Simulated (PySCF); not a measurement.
## Energy and gradient calculation of InHSBr (part 2 of 2)

Continued. System: InHSBr, multiplicity 2, SMILES [SH][In][Br]. Method: PBE/def2-SVPD, UKS, core potentials def2-svp (PySCF 2.14.0). The geometry comes from this level: PBE0-D4/def2-TZVP.

Geometry of the input (Å):
```
S  -1.1374  -0.8345  0.4806
In 0.4802  0.7296  -0.4371
Br 2.8972  0.1446  -0.1328
H  -2.1845  -0.1000  0.0689
```

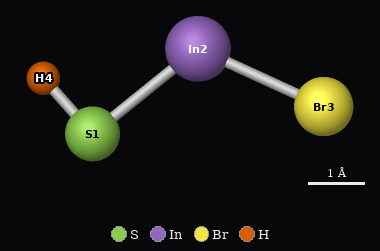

The input geometry (ball-and-stick view, seen at a tilt; atoms are numbered from 1 in the order of the input). Sticks mark near contacts.

Output, continued:
```
MO #75  energy= 0.445345817376659  | 0.456516391776184  occ= 0 | 0
MO #76  energy= 0.469894938577582  | 0.479585899774032  occ= 0 | 0
MO #77  energy= 0.50026686634337   | 0.515138590887532  occ= 0 | 0
MO #78  energy= 0.604713072973872  | 0.608960899213019  occ= 0 | 0
MO #79  energy= 0.623979055523445  | 0.628082209825445  occ= 0 | 0
MO #80  energy= 0.65410770957813   | 0.659537546705793  occ= 0 | 0
MO #81  energy= 0.680798013132017  | 0.683049849134121  occ= 0 | 0
MO #82  energy= 0.688958328625475  | 0.69191547341619   occ= 0 | 0
MO #83  energy= 0.711511927885313  | 0.716819810134907  occ= 0 | 0
MO #84  energy= 0.716926265243172  | 0.719434401202937  occ= 0 | 0
MO #85  energy= 0.736653988948064  | 0.744123012041535  occ= 0 | 0
MO #86  energy= 0.744835538339366  | 0.747152403119616  occ= 0 | 0
MO #87  energy= 0.764198227061229  | 0.769493986451449  occ= 0 | 0
MO #88  energy= 0.77775598888078   | 0.787605918276282  occ= 0 | 0
MO #89  energy= 0.798621322054552  | 0.810453479587566  occ= 0 | 0
MO #90  energy= 0.812013027366414  | 0.823273575838591  occ= 0 | 0
MO #91  energy= 0.851446829916525  | 0.854427612437341  occ= 0 | 0
MO #92  energy= 0.867895272078227  | 0.879527112350705  occ= 0 | 0
MO #93  energy= 0.928828244276808  | 0.931776207626716  occ= 0 | 0
MO #94  energy= 1.02293004922991   | 1.0297461125303    occ= 0 | 0
MO #95  energy= 1.10229761011381   | 1.1117585081793    occ= 0 | 0
MO #96  energy= 1.16471017390264   | 1.17023063328398   occ= 0 | 0
MO #97  energy= 1.60972374289685   | 1.60934989992948   occ= 0 | 0
MO #98  energy= 1.67846045336442   | 1.68017831703495   occ= 0 | 0
MO #99  energy= 2.15591137091036   | 2.15728905002923   occ= 0 | 0
MO #100 energy= 3.4529511632262    | 3.45434838158022   occ= 0 | 0
MO #101 energy= 3.456165759912     | 3.45785363138908   occ= 0 | 0
MO #102 energy= 3.47444300686114   | 3.47799693075179   occ= 0 | 0
MO #103 energy= 3.4868024324209    | 3.49095986204524   occ= 0 | 0
MO #104 energy= 3.55085356997815   | 3.55552301914931   occ= 0 | 0
MO #105 energy= 15.8549165241662   | 15.8585465233134   occ= 0 | 0
MO #106 energy= 16.3216279398969   | 16.3269365484872   occ= 0 | 0
MO #107 energy= 17.2382631803533   | 17.2400074532579   occ= 0 | 0
MO #108 energy= 60.9674973543033   | 60.968818203909    occ= 0 | 0

To work with the spin densities directly, `use mulliken_meta_spin()` only printing them here.

 ** Mulliken spin pop alpha/beta on meta-lowdin orthogonal AOs **
 ** Mulliken Spin Density (per AO)  **
spin_pop of  0 S 1s       -0.00000
spin_pop of  0 S 2s        0.00000
spin_pop of  0 S 3s        0.00420
spin_pop of  0 S 4s        0.00246
spin_pop of  0 S 5s        0.00045
spin_pop of  0 S 2px       0.00001
spin_pop of  0 S 2py       0.00002
spin_pop of  0 S 2pz       0.00001
spin_pop of  0 S 3px       0.11879
spin_pop of  0 S 3py       0.12184
spin_pop of  0 S 3pz       0.04061
spin_pop of  0 S 4px       0.00594
spin_pop of  0 S 4py      -0.00011
spin_pop of  0 S 4pz      -0.00019
spin_pop of  0 S 5px       0.00047
spin_pop of  0 S 5py       0.00144
spin_pop of  0 S 5pz       0.00051
spin_pop of  0 S 3dxy      0.00027
spin_pop of  0 S 3dyz     -0.00013
spin_pop of  0 S 3dz^2     0.00018
spin_pop of  0 S 3dxz      0.00011
spin_pop of  0 S 3dx2-y2    0.00076
spin_pop of  0 S 4dxy      0.00078
spin_pop of  0 S 4dyz      0.00045
spin_pop of  0 S 4dz^2     0.00021
spin_pop of  0 S 4dxz      0.00030
spin_pop of  0 S 4dx2-y2    0.00271
spin_pop of  1 In 4s        0.00025
spin_pop of  1 In 5s        0.38565
spin_pop of  1 In 6s        0.00729
spin_pop of  1 In 7s        0.00087
spin_pop of  1 In 8s       -0.00013
spin_pop of  1 In 4px       0.00028
spin_pop of  1 In 4py      -0.00007
spin_pop of  1 In 4pz       0.00042
spin_pop of  1 In 5px       0.00355
spin_pop of  1 In 5py       0.00013
spin_pop of  1 In 5pz       0.00008
spin_pop of  1 In 6px       0.00310
spin_pop of  1 In 6py       0.00491
spin_pop of  1 In 6pz       0.06186
spin_pop of  1 In 7px       0.02020
spin_pop of  1 In 7py       0.00004
spin_pop of  1 In 7pz       0.00420
spin_pop of  1 In 4dxy     -0.00195
spin_pop of  1 In 4dyz      0.00239
spin_pop of  1 In 4dz^2    -0.00121
spin_pop of  1 In 4dxz      0.00358
spin_pop of  1 In 4dx2-y2    0.00001
spin_pop of  1 In 5dxy      0.00064
spin_pop of  1 In 5dyz      0.00057
spin_pop of  1 In 5dz^2     0.00030
spin_pop of  1 In 5dxz      0.00045
spin_pop of  1 In 5dx2-y2    0.00008
spin_pop of  1 In 6dxy      0.00471
spin_pop of  1 In 6dyz      0.00327
spin_pop of  1 In 6dz^2     0.00225
spin_pop of  1 In 6dxz      0.00230
spin_pop of  1 In 6dx2-y2    0.00055
spin_pop of  2 Br 1s        0.00000
spin_pop of  2 Br 2s        0.00000
spin_pop of  2 Br 3s       -0.00003
spin_pop of  2 Br 4s        0.00307
spin_pop of  2 Br 5s        0.00355
spin_pop of  2 Br 6s        0.00008
spin_pop of  2 Br 2px       0.00000
spin_pop of  2 Br 2py       0.00000
spin_pop of  2 Br 2pz       0.00000
spin_pop of  2 Br 3px       0.00003
spin_pop of  2 Br 3py       0.00001
spin_pop of  2 Br 3pz       0.00000
spin_pop of  2 Br 4px       0.11316
spin_pop of  2 Br 4py       0.04667
spin_pop of  2 Br 4pz       0.01284
spin_pop of  2 Br 5px       0.00324
spin_pop of  2 Br 5py       0.00012
spin_pop of  2 Br 5pz      -0.00010
spin_pop of  2 Br 6px       0.00115
spin_pop of  2 Br 6py       0.00088
spin_pop of  2 Br 6pz       0.00015
spin_pop of  2 Br 3dxy     -0.00001
spin_pop of  2 Br 3dyz     -0.00000
spin_pop of  2 Br 3dz^2    -0.00000
spin_pop of  2 Br 3dxz     -0.00001
spin_pop of  2 Br 3dx2-y2   -0.00001
spin_pop of  2 Br 4dxy      0.00052
spin_pop of  2 Br 4dyz      0.00008
spin_pop of  2 Br 4dz^2     0.00009
spin_pop of  2 Br 4dxz      0.00017
spin_pop of  2 Br 4dx2-y2    0.00102
spin_pop of  2 Br 5dxy      0.00127
spin_pop of  2 Br 5dyz      0.00020
spin_pop of  2 Br 5dz^2     0.00014
spin_pop of  2 Br 5dxz      0.00042
spin_pop of  2 Br 5dx2-y2    0.00152
spin_pop of  2 Br 6dxy      0.00100
spin_pop of  2 Br 6dyz      0.00015
spin_pop of  2 Br 6dz^2     0.00002
spin_pop of  2 Br 6dxz      0.00034
spin_pop of  2 Br 6dx2-y2    0.00043
spin_pop of  3 H 1s       -0.00469
spin_pop of  3 H 2s        0.00015
spin_pop of  3 H 2px       0.00004
spin_pop of  3 H 2py      -0.00015
spin_pop of  3 H 2pz      -0.00012
spin_pop of  3 H 3px      -0.00006
spin_pop of  3 H 3py       0.00002
spin_pop of  3 H 3pz      -0.00001
 ** Mulliken Spin Density (per atom)  **
spin density of  0 S =      0.30207
spin density of  1 In =      0.51058
spin density of  2 Br =      0.19216
spin density of  3 H =     -0.00482
 ** Mulliken pop alpha/beta on meta-lowdin orthogonal AOs **
 ** Mulliken pop       alpha | beta **
pop of  0 S 1s        1.00000 | 1.00000
pop of  0 S 2s        0.99988 | 0.99988
pop of  0 S 3s        0.92185 | 0.91765
pop of  0 S 4s        0.00837 | 0.00591
pop of  0 S 5s        0.00371 | 0.00326
pop of  0 S 2px       0.99991 | 0.99989
pop of  0 S 2py       0.99993 | 0.99991
pop of  0 S 2pz       0.99994 | 0.99994
pop of  0 S 3px       0.71873 | 0.59994
pop of  0 S 3py       0.86154 | 0.73971
pop of  0 S 3pz       0.93261 | 0.89200
pop of  0 S 4px       0.01074 | 0.00481
pop of  0 S 4py       0.00389 | 0.00400
pop of  0 S 4pz       0.00386 | 0.00405
pop of  0 S 5px       0.00293 | 0.00246
pop of  0 S 5py       0.00460 | 0.00316
pop of  0 S 5pz       0.00221 | 0.00171
pop of  0 S 3dxy      0.00701 | 0.00674
pop of  0 S 3dyz      0.00488 | 0.00501
pop of  0 S 3dz^2     0.00471 | 0.00453
pop of  0 S 3dxz      0.00284 | 0.00273
pop of  0 S 3dx2-y2    0.00604 | 0.00528
pop of  0 S 4dxy      0.00414 | 0.00335
pop of  0 S 4dyz      0.00370 | 0.00326
pop of  0 S 4dz^2     0.00385 | 0.00364
pop of  0 S 4dxz      0.00263 | 0.00233
pop of  0 S 4dx2-y2    0.00780 | 0.00509
pop of  1 In 4s        0.90906 | 0.90881
pop of  1 In 5s        0.93343 | 0.54778
pop of  1 In 6s        0.03275 | 0.02546
pop of  1 In 7s        0.03584 | 0.03498
pop of  1 In 8s        0.02333 | 0.02347
pop of  1 In 4px       0.00896 | 0.00868
pop of  1 In 4py       0.17617 | 0.17624
pop of  1 In 4pz       0.17672 | 0.17630
pop of  1 In 5px       0.92022 | 0.91667
pop of  1 In 5py       0.82410 | 0.82397
pop of  1 In 5pz       0.82406 | 0.82398
pop of  1 In 6px       0.05077 | 0.04767
pop of  1 In 6py       0.02922 | 0.02431
pop of  1 In 6pz       0.07935 | 0.01749
pop of  1 In 7px       0.06434 | 0.04414
pop of  1 In 7py       0.01059 | 0.01055
pop of  1 In 7pz       0.00775 | 0.00354
pop of  1 In 4dxy      0.84995 | 0.85190
pop of  1 In 4dyz      0.85391 | 0.85151
pop of  1 In 4dz^2     0.85557 | 0.85678
pop of  1 In 4dxz      0.85951 | 0.85593
pop of  1 In 4dx2-y2    0.99961 | 0.99959
pop of  1 In 5dxy      0.03581 | 0.03517
pop of  1 In 5dyz      0.03289 | 0.03231
pop of  1 In 5dz^2     0.02913 | 0.02883
pop of  1 In 5dxz      0.02604 | 0.02559
pop of  1 In 5dx2-y2    0.00190 | 0.00182
pop of  1 In 6dxy      0.10856 | 0.10385
pop of  1 In 6dyz      0.10327 | 0.10000
pop of  1 In 6dz^2     0.10381 | 0.10156
pop of  1 In 6dxz      0.09292 | 0.09062
pop of  1 In 6dx2-y2    0.00159 | 0.00103
pop of  2 Br 1s        1.00000 | 1.00000
pop of  2 Br 2s        0.99994 | 0.99994
pop of  2 Br 3s        0.99969 | 0.99972
pop of  2 Br 4s        0.99696 | 0.99389
pop of  2 Br 5s        0.00839 | 0.00484
pop of  2 Br 6s        0.00351 | 0.00342
pop of  2 Br 2px       0.99999 | 0.99999
pop of  2 Br 2py       1.00000 | 1.00000
pop of  2 Br 2pz       1.00000 | 1.00000
pop of  2 Br 3px       0.99985 | 0.99982
pop of  2 Br 3py       0.99990 | 0.99989
pop of  2 Br 3pz       0.99990 | 0.99990
pop of  2 Br 4px       0.92896 | 0.81580
pop of  2 Br 4py       0.98768 | 0.94100
pop of  2 Br 4pz       0.98155 | 0.96871
pop of  2 Br 5px       0.00837 | 0.00513
pop of  2 Br 5py       0.00231 | 0.00219
pop of  2 Br 5pz       0.00216 | 0.00226
pop of  2 Br 6px       0.00392 | 0.00278
pop of  2 Br 6py       0.00187 | 0.00100
pop of  2 Br 6pz       0.00270 | 0.00255
pop of  2 Br 3dxy      0.99993 | 0.99993
pop of  2 Br 3dyz      0.99994 | 0.99995
pop of  2 Br 3dz^2     0.99994 | 0.99994
pop of  2 Br 3dxz      0.99993 | 0.99993
pop of  2 Br 3dx2-y2    0.99992 | 0.99993
pop of  2 Br 4dxy      0.00530 | 0.00478
pop of  2 Br 4dyz      0.00060 | 0.00052
pop of  2 Br 4dz^2     0.00236 | 0.00227
pop of  2 Br 4dxz      0.00612 | 0.00594
pop of  2 Br 4dx2-y2    0.00536 | 0.00435
pop of  2 Br 5dxy      0.00318 | 0.00191
pop of  2 Br 5dyz      0.00060 | 0.00040
pop of  2 Br 5dz^2     0.00081 | 0.00067
pop of  2 Br 5dxz      0.00489 | 0.00447
pop of  2 Br 5dx2-y2    0.00271 | 0.00119
pop of  2 Br 6dxy      0.00169 | 0.00069
pop of  2 Br 6dyz      0.00028 | 0.00014
pop of  2 Br 6dz^2     0.00042 | 0.00040
pop of  2 Br 6dxz      0.00178 | 0.00144
pop of  2 Br 6dx2-y2    0.00147 | 0.00104
pop of  3 H 1s        0.43474 | 0.43943
pop of  3 H 2s        0.00767 | 0.00752
pop of  3 H 2px       0.00244 | 0.00240
pop of  3 H 2py       0.00141 | 0.00156
pop of  3 H 2pz       0.00150 | 0.00162
pop of  3 H 3px       0.00263 | 0.00269
pop of  3 H 3py       0.00082 | 0.00081
pop of  3 H 3pz       0.00048 | 0.00048
In total            37.00000 | 36.00000
 ** Mulliken atomic charges   ( Nelec_alpha | Nelec_beta ) **
charge of  0S =     -0.74254  (     8.52231      8.22023 )
charge of  1In =      1.38832  (    10.06113      9.55055 )
charge of  2Br =     -0.73757  (    17.96487     17.77271 )
charge of  3H =      0.09180  (     0.45169      0.45651 )
Dipole moment(X, Y, Z, Debye): -2.03450,  1.68550, -0.94223
```

Results in brief:

| quantity | value |
| --- | --- |
| outcome | converged |
| total energy | −3162.169155 hartree |
| basis functions | 108 |
| largest force | 0.794 eV/Å |
| ⟨S²⟩ | 0.752 |
| dipole moment | 2.80 D |
| wall time | 41 s |
| peak memory | 1.1 GiB |

Notes:

Further notes kept with the run: the logged alpha LUMO, the gap or both are in doubt.

Hardware: one thread of Intel Xeon Platinum 8488C (Sapphire Rapids). The host was shared with other jobs.
